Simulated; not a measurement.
Input

```
crystal:
  periodic: [false, false, false]
  atoms:
    - {symbol: Si, position_ang: [-0.684528, 0.321315, -0.525594]}
    - {symbol: C, position_ang: [0.420899, -1.445030, -0.742523]}
    - {symbol: H, position_ang: [-1.892615, -0.551730, -0.678018]}
    - {symbol: H, position_ang: [-0.654236, 1.096348, -1.781343]}
    - {symbol: C, position_ang: [-0.968892, 1.162938, 1.104276]}
    - {symbol: H, position_ang: [1.649602, 0.594417, 0.389757]}
    - {symbol: F, position_ang: [1.322173, 1.170185, -0.466726]}
    - {symbol: H, position_ang: [0.843935, -0.832274, 0.286697]}
    - {symbol: F, position_ang: [1.661147, -0.304442, 1.183497]}
    - {symbol: H, position_ang: [1.470833, -1.750200, -0.825217]}
    - {symbol: H, position_ang: [-0.209855, -2.284742, -0.470210]}
    - {symbol: H, position_ang: [0.206366, -1.145410, -1.777980]}
    - {symbol: H, position_ang: [-1.999052, 1.532856, 1.094425]}
    - {symbol: H, position_ang: [-0.285173, 1.989216, 1.285569]}
    - {symbol: H, position_ang: [-0.880705, 0.446551, 1.923389]}
basis:
  gaussian: {orbitals: def2-TZVPP}
hamiltonian: {xc: pbe0, dispersion: d4}
output: {orbitals: {seedname: orbitals}}
```

Run with:

```sh
dft run in.yaml --threads 8 --pin off --events-out ev --progress --plain --max-ram 19148MiB
```

A transition-state structure; geometry: PBE0-D4/def2-TZVP.

Level of theory: RKS PBE0-D4/def2-TZVPP.

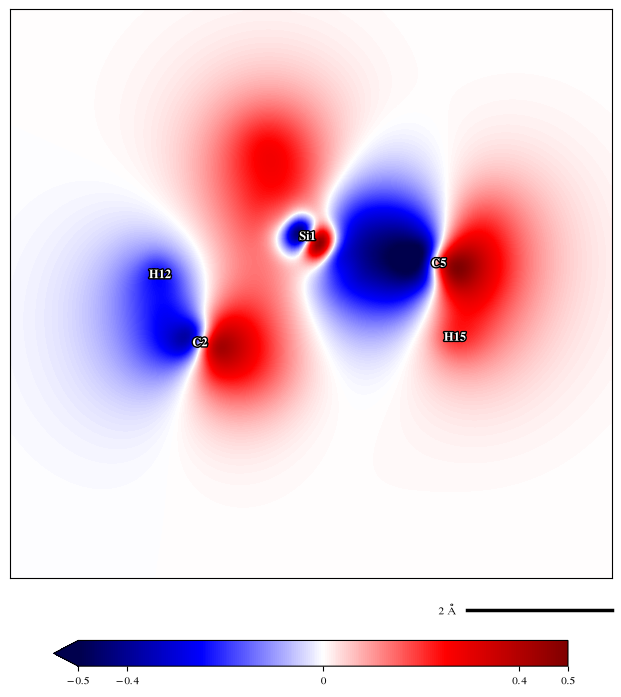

C$_{2}$H$_{9}$Si···HF···F. The HOMO−1 on the plane of atoms Si1, C2 and H12 (values in Å⁻³ᐟ²; the overall sign is arbitrary).

Question: Describe this orbital and give its energy.

Answer: Its weight (Hirshfeld) is mainly on C5 (about 25 %), Si1 (about 20 %), F9 (about 10 %), C2 (about 10 %) and H4 (about 10 %). Its energy is −9.40 eV.

Run time: the PBE0-D4/def2-TZVPP run behind this (15 atoms in its input) took 4.8 s of wall time on 8 threads of Intel Xeon at 2.5 GHz. The host was shared, so the time is rough. The program was a development build.
